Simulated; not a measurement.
## Run report: AlTaNH$_{5}$ClOF$_{3}$, geometry relaxation

The run: geometry relaxation of AlTaNH$_{5}$ClOF$_{3}$. Method and program: RHF/def2-SVP.

The input holds or restrains some coordinates. It belongs to a series of runs on one base structure; here: pulled along the bonds that form and break, towards end B. Figures and captions count atoms from 1; the log counts them from 0 in places.

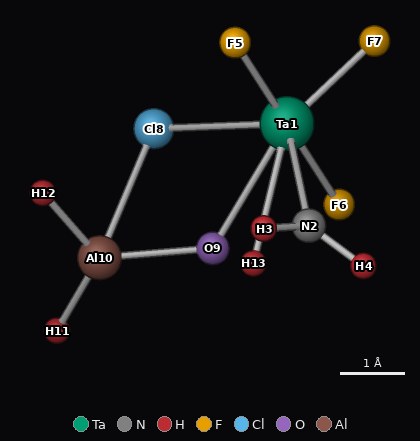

*The input geometry (ball-and-stick view, seen at a tilt; atoms are numbered from 1 in the order of the input). Sticks mark near contacts.*

**Input file**
```yaml
crystal:
  periodic: [false, false, false]
  atoms:
    - { symbol: Ta, position_ang: [0.0, 0.0, 0.0] }
    - { symbol: "N", position_ang: [2.51, 0.0, 0.0] }
    - { symbol: H, position_ang: [3.04, -0.5118, 0.762] }
    - { symbol: H, position_ang: [3.04, 0.5118, -0.762] }
    - { symbol: F, position_ang: [0.0, 0.0, 1.93] }
    - { symbol: F, position_ang: [0.0, 0.0, -1.93] }
    - { symbol: F, position_ang: [-0.965, 1.6714, 0.0] }
    - { symbol: Cl, position_ang: [-1.235, -2.139, 0.0] }
    - { symbol: O, position_ang: [0.7315, -1.9161, -1.0843] }
    - { symbol: Al, position_ang: [0.5461, -3.5742, -0.4639] }
    - { symbol: H, position_ang: [0.5528, -4.7818, -1.4514] }
    - { symbol: H, position_ang: [0.3768, -3.8196, 1.0674] }
    - { symbol: H, position_ang: [1.9671, -1.2069, -0.6829] }
basis:
  gaussian: { orbitals: def2-SVP }
hamiltonian:
  xc: hf
relax:
  f_tol: 0.15
  max_steps: 25
  restrain:
    - { distance: [0, 8], at: 2.02, k: 30.0 }
    - { distance: [12, 1], at: 1.06, k: 30.0 }
    - { distance: [0, 1], at: 3.36, k: 30.0 }
    - { distance: [12, 8], at: 2.21, k: 30.0 }
```

Launched with:
```bash
dft run input.yaml --threads 4 --pin off --max-ram 5120MiB --backend cpu --events-out ev --progress --plain --runs-dir out
```

**The program's output**
```
The last accepted step is kept in [file] (removed where the run ends without a failure and the disk answers)
Engine: dft, x86_64-unknown-linux-gnu
Functional definition: HF
  exchange = exact_x
  correlation = 0
1680 factors; integrals over basis functions are off by at most 5.8e-4 eV
mean field evaluation 1: about -32311.5937 eV, gradient 7.6e1 eV
mean field evaluation 2: about -32311.8222 eV, gradient 7.6e1 eV
mean field evaluation 4: about -32323.7971 eV, gradient 7.4e0 eV
mean field evaluation 8: about -32324.0031 eV, gradient 1.1e0 eV
mean field evaluation 16: about -32300.9424 eV, gradient 6.8e1 eV
mean field evaluation 32: about -32324.0080 eV, gradient 1.8e-1 eV
mean field -32324.00826700 eV, -1187.8853938123 hartree, gradient 1.8e-5 eV, S^2 0.000000; 0 other end points of the search recorded, 0 dependent functions left out
the calculation of the forces begins
reference -32324.00826700 eV, -1187.8853938123 hartree; 45, 45 occupied and 118, 118 virtual orbitals, 1680 factors
relax step   1: F+E_penalty+E_count = -32324.00826700 eV  Δ(F+E_penalty+E_count) = +0.000e0 eV  max|allowed force component| = 7.115e0 eV/Å  E_restraint = 22.94089084 eV  max|allowed force component, restraints' pulls added| = 2.201e1 eV/Å  Δτ_max = 0.0000 Å  (60 SCF iters, accepted)
  distance Ta 0 - O 8 = 2.3200 Å
  distance H 12 - N 1 = 1.4892 Å
  distance Ta 0 - N 1 = 2.5100 Å
  distance H 12 - O 8 = 1.4801 Å
these checks for a lower state are left out or cut short: starts, cluster_reference, orbital_swaps, neighbouring_geometries, increment
1680 factors; integrals over basis functions are off by at most 6.0e-4 eV
mean field -32324.78893877 eV, -1187.9140829708 hartree, gradient 2.0e-5 eV, S^2 0.000000; 0 other end points of the search recorded, 0 dependent functions left out
[... from here on the field's lines of each further geometry are left out, up to the last ...]
relax step   2: F+E_penalty+E_count = -32324.78893877 eV  Δ(F+E_penalty+E_count) = -7.807e-1 eV  max|allowed force component| = 6.044e0 eV/Å  E_restraint = 10.29888339 eV  max|allowed force component, restraints' pulls added| = 1.698e1 eV/Å  Δτ_max = 0.1948 Å  (46 SCF iters, accepted)
relax step   3: F+E_penalty+E_count = -32325.91172067 eV  Δ(F+E_penalty+E_count) = -1.123e0 eV  max|allowed force component| = 6.531e0 eV/Å  E_restraint = 3.72264700 eV  max|allowed force component, restraints' pulls added| = 7.618e0 eV/Å  Δτ_max = 0.1948 Å  (47 SCF iters, accepted)
relax step   4: F+E_penalty+E_count = -32327.30661606 eV  Δ(F+E_penalty+E_count) = -1.395e0 eV  max|allowed force component| = 5.059e0 eV/Å  E_restraint = 1.01202398 eV  max|allowed force component, restraints' pulls added| = 5.059e0 eV/Å  Δτ_max = 0.1941 Å  (46 SCF iters, accepted)
relax step   5: F+E_penalty+E_count = -32328.55310339 eV  Δ(F+E_penalty+E_count) = -1.246e0 eV  max|allowed force component| = 3.450e0 eV/Å  E_restraint = 0.27108102 eV  max|allowed force component, restraints' pulls added| = 3.200e0 eV/Å  Δτ_max = 0.1950 Å  (41 SCF iters, accepted)
relax step   6: F+E_penalty+E_count = -32329.50961031 eV  Δ(F+E_penalty+E_count) = -9.565e-1 eV  max|allowed force component| = 2.675e0 eV/Å  E_restraint = 0.14537168 eV  max|allowed force component, restraints' pulls added| = 1.649e0 eV/Å  Δτ_max = 0.1949 Å  (39 SCF iters, accepted)
relax step   7: F+E_penalty+E_count = -32330.12237993 eV  Δ(F+E_penalty+E_count) = -6.128e-1 eV  max|allowed force component| = 2.099e0 eV/Å  E_restraint = 0.09457635 eV  max|allowed force component, restraints' pulls added| = 1.149e0 eV/Å  Δτ_max = 0.1952 Å  (40 SCF iters, accepted)
relax step   8: F+E_penalty+E_count = -32330.51189413 eV  Δ(F+E_penalty+E_count) = -3.895e-1 eV  max|allowed force component| = 1.794e0 eV/Å  E_restraint = 0.08956854 eV  max|allowed force component, restraints' pulls added| = 6.520e-1 eV/Å  Δτ_max = 0.1937 Å  (40 SCF iters, accepted)
relax step   9: F+E_penalty+E_count = -32330.68519943 eV  Δ(F+E_penalty+E_count) = -1.733e-1 eV  max|allowed force component| = 1.768e0 eV/Å  E_restraint = 0.07716328 eV  max|allowed force component, restraints' pulls added| = 5.587e-1 eV/Å  Δτ_max = 0.1998 Å  (40 SCF iters, accepted)
relax step  10: F+E_penalty+E_count = -32330.79521683 eV  Δ(F+E_penalty+E_count) = -1.100e-1 eV  max|allowed force component| = 1.558e0 eV/Å  E_restraint = 0.06977949 eV  max|allowed force component, restraints' pulls added| = 4.485e-1 eV/Å  Δτ_max = 0.1934 Å  (39 SCF iters, accepted)
relax step  11: F+E_penalty+E_count = -32330.87779406 eV  Δ(F+E_penalty+E_count) = -8.258e-2 eV  max|allowed force component| = 1.443e0 eV/Å  E_restraint = 0.07107795 eV  max|allowed force component, restraints' pulls added| = 1.896e-1 eV/Å  Δτ_max = 0.2000 Å  (40 SCF iters, accepted)
relax step  12: F+E_penalty+E_count = -32330.90257681 eV  Δ(F+E_penalty+E_count) = -2.478e-2 eV  max|allowed force component| = 1.697e0 eV/Å  E_restraint = 0.07430472 eV  max|allowed force component, restraints' pulls added| = 2.014e-1 eV/Å  Δτ_max = 0.2000 Å  (39 SCF iters, accepted)
relax step  13: F+E_penalty+E_count = -32330.88249808 eV  Δ(F+E_penalty+E_count) = +2.008e-2 eV  max|allowed force component| = 1.454e0 eV/Å  E_restraint = 0.06150522 eV  max|allowed force component, restraints' pulls added| = 5.857e-1 eV/Å  Δτ_max = 0.1374 Å  (39 SCF iters, rejected (line search))
the calculation of the forces begins
reference -32330.91975543 eV, -1188.1393863274 hartree; 45, 45 occupied and 118, 118 virtual orbitals, 1680 factors
relax step  14: F+E_penalty+E_count = -32330.91975543 eV  Δ(F+E_penalty+E_count) = -1.718e-2 eV  max|allowed force component| = 1.486e0 eV/Å  E_restraint = 0.07926317 eV  max|allowed force component, restraints' pulls added| = 1.375e-1 eV/Å  Δτ_max = 0.0687 Å  (40 SCF iters, accepted)
  distance Ta 0 - O 8 = 1.9606 Å
  distance H 12 - N 1 = 1.0280 Å
  distance Ta 0 - N 1 = 3.3370 Å
  distance H 12 - O 8 = 2.2245 Å
1680 factors; integrals over basis functions are off by at most 6.8e-4 eV
mean field evaluation 160: about -32330.9198 eV, gradient 1.8e-5 eV
```

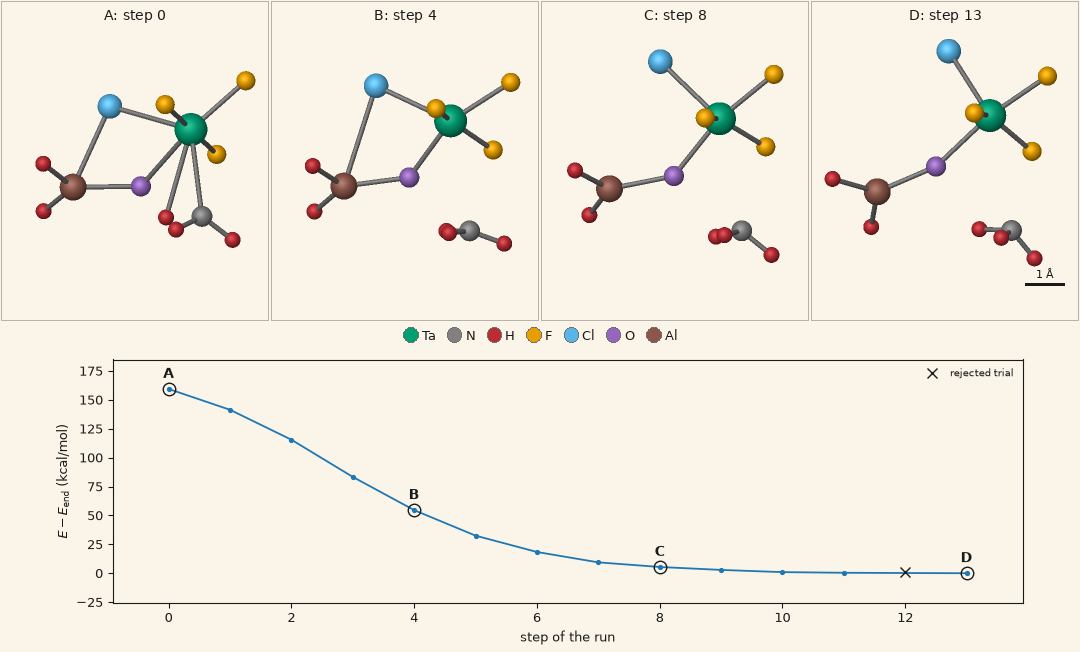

*Frames of the restrained relaxation (ball-and-stick view, seen at a tilt) above the curves, on which the letters mark them (the first geometry is step 0 here and step 1 in the log).*

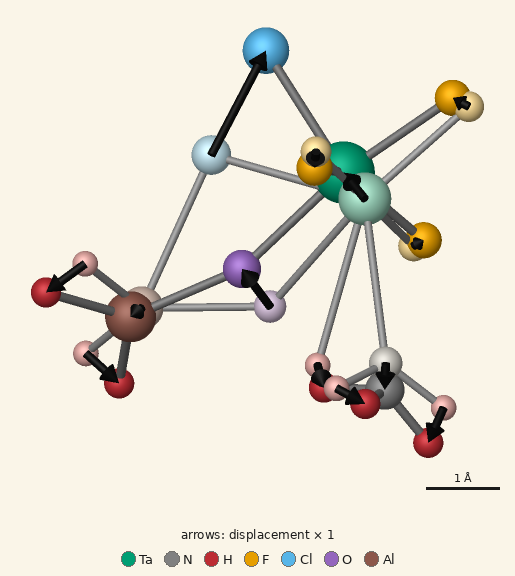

*Start (faint) and end (solid) with the displacements as black arrows, at true length (ball-and-stick view, seen at a tilt). The two geometries are laid on each other by the best rigid fit.*

Cl8 moves most after the best rigid fit: 1.70 Å. By element the largest moves are Cl 1.70 Å, O 0.84 Å, H 0.67 Å, Ta 0.63 Å, N 0.39 Å, F 0.36 Å. Among the contacts that change: Cl8–Al10 2.334 → 4.180 Å, Ta1–N2 2.510 → 3.337 Å, Ta1–H13 2.407 → 3.082 Å, N2–H13 1.489 → 1.028 Å. New bonds form: N2–H13 (1.49 → 1.03 Å). Bonds break: Cl8–Al10 (2.33 → 4.18 Å), Ta1–N2 (2.51 → 3.34 Å). Among the angles that change: F5–Ta1–F6 180.0° → 139.2°, Cl8–Ta1–O9 56.1° → 95.8°, Ta1–O9–Al10 125.0° → 159.7°. The energy falls by 159.4 kcal/mol in 13 geometry steps. The largest force component goes from 7.1 to 1.5 eV/Å. The line search rejected the trial step at point 12 (counted from 0) and went back. (Atoms are counted from 1 in the order of the input.)

```
mean field -32330.91975543 eV, -1188.1393863274 hartree, gradient 1.8e-5 eV, S^2 0.000000; 1 other end points of the search recorded, 0 dependent functions left out
the calculation of the forces begins
reference -32330.91975543 eV, -1188.1393863274 hartree; 45, 45 occupied and 118, 118 virtual orbitals, 1680 factors
Total energy: -32330.91975543 eV, -1188.1393863274 hartree
Atom 0 at    -0.545474    -0.321977    -0.127257 Å, force     1.486051    -1.438096    -0.185220 eV/Å
Atom 1 at     2.782624    -0.101850    -0.232844 Å, force    -0.874887    -0.899715    -0.135401 eV/Å
Atom 2 at     3.312671    -0.127148     0.621864 Å, force    -0.019439     0.016737    -0.080699 eV/Å
Atom 3 at     3.377234     0.199566    -0.985583 Å, force    -0.047026    -0.026274     0.051375 eV/Å
Atom 4 at     0.081566    -0.164530     1.620407 Å, force     0.001268    -0.000307     0.056239 eV/Å
Atom 5 at    -0.046019     0.167374    -1.852512 Å, force     0.010709    -0.000091    -0.055300 eV/Å
Atom 6 at    -1.168700     1.445319     0.070925 Å, force     0.020149    -0.010789    -0.002918 eV/Å
Atom 7 at    -2.646022    -1.265522    -0.148171 Å, force    -0.039272     0.001186     0.007156 eV/Å
Atom 8 at     0.432884    -2.011095    -0.311133 Å, force    -1.229650     1.307261     0.183079 eV/Å
Atom 9 at     0.751909    -3.695286    -0.288505 Å, force    -0.008845    -0.031705     0.010111 eV/Å
Atom 10 at     1.073550    -4.412186    -1.648346 Å, force     0.013867     0.013657    -0.003335 eV/Å
Atom 11 at     0.723811    -4.430925     1.099701 Å, force    -0.001056     0.001020    -0.010886 eV/Å
Atom 12 at     2.434267    -1.047941    -0.433646 Å, force     0.688129     1.067116     0.165799 eV/Å
Dipole moment:     0.545470    -0.635580    -0.066372 e Å
```

**Trajectory as extended XYZ (Å, eV, eV/Å), 8 of the 14 frames kept, from step=1 to step=14**
```
13
Properties=species:S:1:pos:R:3:forces:R:3 step=1 energy=-32324.00827
Ta    0.0000    0.0000    0.0000    1.8060  -3.2862  -2.6539
N     2.5100    0.0000    0.0000   -2.9570  -2.8980  -1.6329
H     3.0400   -0.5118    0.7620   -0.6725   1.8329  -1.5666
H     3.0400    0.5118   -0.7620   -0.7160  -1.1071   2.0582
F     0.0000    0.0000    1.9300    0.2943  -0.0641  -1.9469
F     0.0000    0.0000   -1.9300   -0.7466   2.8449   1.6211
F    -0.9650    1.6714    0.0000    1.1760  -2.1192  -0.1325
Cl   -1.2350   -2.1390    0.0000   -5.3604   2.3445   2.2614
O     0.7315   -1.9161   -1.0843    7.1153   1.7311   2.5599
Al    0.5461   -3.5742   -0.4639   -0.0457   0.4826  -0.5589
H     0.5528   -4.7818   -1.4514    0.0867  -0.0900  -0.2494
H     0.3768   -3.8196    1.0674    0.9863  -0.4495   0.4392
H     1.9671   -1.2069   -0.6829   -0.9665   0.7781  -0.1988
13
Properties=species:S:1:pos:R:3:forces:R:3 step=3 energy=-32325.91172
Ta   -0.2520   -0.1714   -0.0801    3.6414  -1.9381  -0.8692
N     2.6951   -0.1353   -0.0817   -4.7550  -2.3673  -1.3490
H     3.0765   -0.4945    0.7665    1.1275   0.9466   0.1124
H     3.0722    0.5090   -0.7500    0.9506  -0.0613   0.7043
F     0.0031   -0.0076    1.8685    0.1555  -0.4119  -2.5897
F    -0.0234    0.0673   -1.9243   -0.7256   2.4337   0.2272
F    -0.9544    1.6264   -0.0077    0.2128  -1.7485  -0.3255
Cl   -1.3861   -2.1167    0.0574   -6.5306   0.2200   2.4206
O     0.5905   -1.9027   -1.0412    3.7001   1.1283   1.9524
Al    0.5401   -3.5627   -0.4722    0.1119   0.5116  -0.4969
H     0.5546   -4.7822   -1.4566    0.0878   0.0124  -0.1833
H     0.3970   -3.8283    1.0735    0.6512  -0.2314   0.1428
H     2.2513   -0.9674   -0.5672    1.3725   1.5059   0.2540
13
Properties=species:S:1:pos:R:3:forces:R:3 step=5 energy=-32328.55310
Ta   -0.3834   -0.3007   -0.1468    2.9356  -1.4050  -0.6720
N     2.8566   -0.1435   -0.0882   -3.4504  -1.6902  -1.4530
H     3.1770   -0.4307    0.8018    1.0683   0.7500   0.3426
H     3.1765    0.5576   -0.7181    0.9668   0.2318   0.6688
F     0.0176   -0.0595    1.7108    0.2656  -0.6067  -1.4955
F    -0.0720    0.1938   -1.9248   -0.4325   0.9562  -0.0461
F    -0.9719    1.5159   -0.0302   -0.3070  -0.9709  -0.1235
Cl   -1.7577   -2.1176    0.1708   -3.2000   0.3510   0.7714
O     0.5436   -1.8799   -0.9272    1.0320   1.5002   1.7476
Al    0.5200   -3.5520   -0.4729   -0.1483  -0.1151   0.1457
H     0.5604   -4.7678   -1.4715    0.0427   0.2284  -0.1866
H     0.4385   -3.8392    1.0757    0.3847  -0.0793  -0.0136
H     2.4591   -0.9424   -0.5945    0.8424   0.8497   0.3141
13
Properties=species:S:1:pos:R:3:forces:R:3 step=7 energy=-32330.12238
Ta   -0.4416   -0.3606   -0.1936    1.9987  -1.8120  -0.8810
N     2.8709   -0.1160   -0.0886   -2.0987  -0.7147  -1.6813
H     3.2673   -0.3610    0.7861    0.6817   0.2513   0.2563
H     3.3038    0.5834   -0.6699    0.4102  -0.3027   0.6383
F     0.1063   -0.1691    1.5755    0.3077  -0.2962  -0.2139
F    -0.1347    0.2509   -1.9419   -0.1545   0.0184   0.0038
F    -1.0806    1.4109   -0.0190   -0.4183  -0.2622   0.1671
Cl   -2.1159   -1.9744    0.1776   -0.6497   0.8089  -0.1526
O     0.6221   -1.8967   -0.7751   -0.9046   1.3080   1.0514
Al    0.5115   -3.5862   -0.4247    0.1739   0.0007   0.0954
H     0.5557   -4.7222   -1.5102   -0.0451   0.1834  -0.1101
H     0.4839   -3.8783    1.1078    0.0604  -0.1990   0.1595
H     2.6156   -0.9471   -0.6389    0.6384   1.0161   0.6672
13
Properties=species:S:1:pos:R:3:forces:R:3 step=8 energy=-32330.51189
Ta   -0.4594   -0.3810   -0.2114    1.7935  -1.6489  -0.6019
N     2.8577   -0.0823   -0.0985   -1.1059  -0.4469  -1.1394
H     3.3057   -0.3235    0.7640    0.2082   0.0822  -0.0388
H     3.3950    0.5642   -0.6593    0.0573  -0.3253   0.3907
F     0.1623   -0.2256    1.5316    0.1599  -0.1330  -0.0617
F    -0.1605    0.2462   -1.9525   -0.0598  -0.0807   0.0206
F    -1.1620    1.3586    0.0114   -0.2721  -0.2071   0.1634
Cl   -2.2581   -1.8511    0.1318   -0.1254   0.6520  -0.2369
O     0.6508   -1.9150   -0.7046   -1.3739   1.1945   0.7303
Al    0.5438   -3.6096   -0.3894    0.1587   0.0455   0.0235
H     0.5518   -4.6919   -1.5307   -0.0070   0.1461  -0.0317
H     0.4956   -3.9294    1.1371    0.0270  -0.2204   0.1367
H     2.6417   -0.9260   -0.6446    0.5394   0.9420   0.6452
13
Properties=species:S:1:pos:R:3:forces:R:3 step=10 energy=-32330.79522
Ta   -0.4783   -0.3549   -0.1976    1.5010  -1.4723  -0.2850
N     2.8446   -0.0365   -0.1609   -0.4667  -0.6342  -0.7352
H     3.2702   -0.2435    0.7289   -0.0967   0.0354  -0.1245
H     3.5330    0.4222   -0.7505   -0.3974  -0.3093   0.2731
F     0.2264   -0.1964    1.5166   -0.0032   0.0079  -0.0364
F    -0.1339    0.2525   -1.9284    0.0583  -0.0406   0.0622
F    -1.2926    1.3262    0.0718    0.0155  -0.0679   0.0486
Cl   -2.4651   -1.5373    0.0195    0.0812   0.1216  -0.1208
O     0.5828   -1.9696   -0.5520   -1.5578   0.8832   0.4734
Al    0.6001   -3.6951   -0.3379    0.3130   0.4485  -0.0165
H     0.7396   -4.6411   -1.5891   -0.0745   0.0883   0.0544
H     0.5917   -4.1707    1.1606   -0.0654  -0.0939  -0.0574
H     2.5457   -0.9219   -0.5963    0.6927   1.0333   0.4641
13
Properties=species:S:1:pos:R:3:forces:R:3 step=12 energy=-32330.90258
Ta   -0.5466   -0.3120   -0.1383    1.6972  -1.5925  -0.1089
N     2.7856   -0.1155   -0.2306   -0.8162  -0.8616  -0.2088
H     3.2778   -0.1677    0.6462   -0.0056   0.0339  -0.1374
H     3.4030    0.2249   -0.9486   -0.0421  -0.0510   0.1087
F     0.1203   -0.1517    1.5937   -0.0617   0.0440   0.0663
F    -0.0395    0.1907   -1.8550   -0.0282   0.0698  -0.0698
F    -1.2205    1.4335    0.0874    0.0112  -0.0162  -0.0420
Cl   -2.6210   -1.3136   -0.1537   -0.0908   0.0253   0.0085
O     0.4475   -1.9937   -0.3262   -1.2840   1.2668   0.1566
Al    0.7487   -3.6808   -0.2854   -0.0653  -0.0169   0.0477
H     1.0077   -4.4297   -1.6398    0.0348   0.0091  -0.0250
H     0.7437   -4.3937    1.1160    0.0180   0.0061  -0.0209
H     2.4577   -1.0569   -0.4808    0.6326   1.0832   0.2250
13
Properties=species:S:1:pos:R:3:forces:R:3 step=14 energy=-32330.91975
Ta   -0.5455   -0.3220   -0.1273    1.4861  -1.4381  -0.1852
N     2.7826   -0.1018   -0.2328   -0.8749  -0.8997  -0.1354
H     3.3127   -0.1271    0.6219   -0.0194   0.0167  -0.0807
H     3.3772    0.1996   -0.9856   -0.0470  -0.0263   0.0514
F     0.0816   -0.1645    1.6204    0.0013  -0.0003   0.0562
F    -0.0460    0.1674   -1.8525    0.0107  -0.0001  -0.0553
F    -1.1687    1.4453    0.0709    0.0201  -0.0108  -0.0029
Cl   -2.6460   -1.2655   -0.1482   -0.0393   0.0012   0.0072
O     0.4329   -2.0111   -0.3111   -1.2296   1.3073   0.1831
Al    0.7519   -3.6953   -0.2885   -0.0088  -0.0317   0.0101
H     1.0736   -4.4122   -1.6483    0.0139   0.0137  -0.0033
H     0.7238   -4.4309    1.0997   -0.0011   0.0010  -0.0109
H     2.4343   -1.0479   -0.4336    0.6881   1.0671   0.1658
```

**Key numbers**

```json
{"quantity": "outcome", "value": "converged under the restraints of the input"}
{"quantity": "total energy", "value": "−32330.9198 eV"}
{"quantity": "mean-field energy", "value": "−32330.9198 eV"}
{"quantity": "largest force (length of the vector) at the end, held atoms and coordinates included", "value": "2.076 eV/Å"}
{"quantity": "hardware", "value": "4 threads of Intel Xeon (Granite Rapids), 32 GiB of memory available, shared host"}
{"quantity": "wall time", "value": "29 s (CPU time 1.7 min)"}
{"quantity": "peak memory", "value": "0.53 GiB"}
```
